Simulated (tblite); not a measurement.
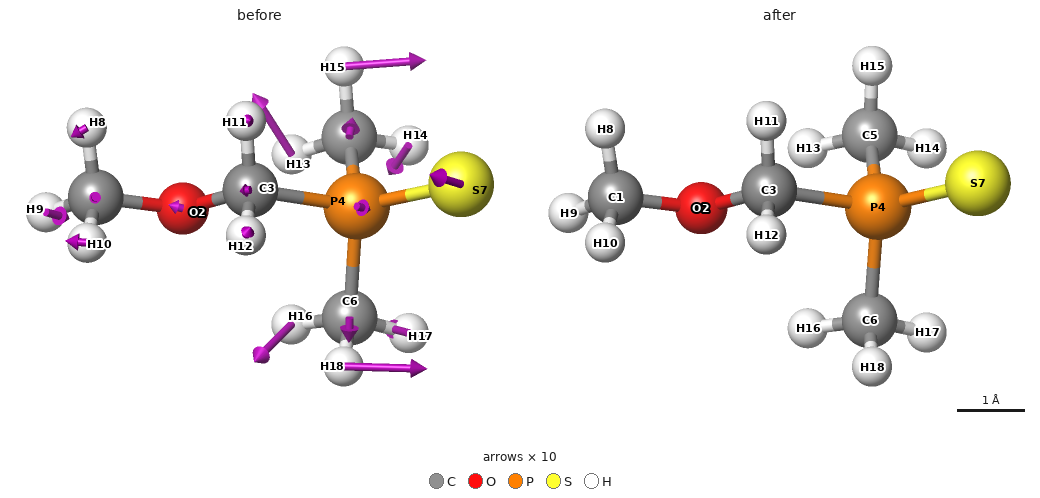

The structure of C$_{4}$H$_{11}$OPS before (left) and after (right) a relaxation, at one scale. The purple arrows give the displacements, magnified 10 times.

Style: ball-and-stick. Shown at a tilt.

Method: tblite, GFN2-xTB geometry optimisation, gas phase. 

Question: Describe what moved and what it gained.

Answer: The largest moves after the best rigid fit, 0.13 Å, are those of H16 and H18. By element the largest moves are H 0.13 Å, S 0.07 Å, C 0.04 Å, P 0.03 Å, O 0.02 Å. Some distances before and after: C3–P4 1.811 → 1.852 Å, P4–C6 1.805 → 1.833 Å, C1–O2 1.434 → 1.407 Å, P4–C5 1.812 → 1.833 Å. Among the angles between lasting bonds that change: C3–P4–S7 115.3° → 112.4°, H13–C5–H14 108.0° → 110.6°, H11–C3–H12 109.9° → 107.5°. Over 52 geometry steps the energy falls by 8.78 kJ/mol. The run took 0.34 s on 1 thread of Arm Neoverse V1, on a shared host.
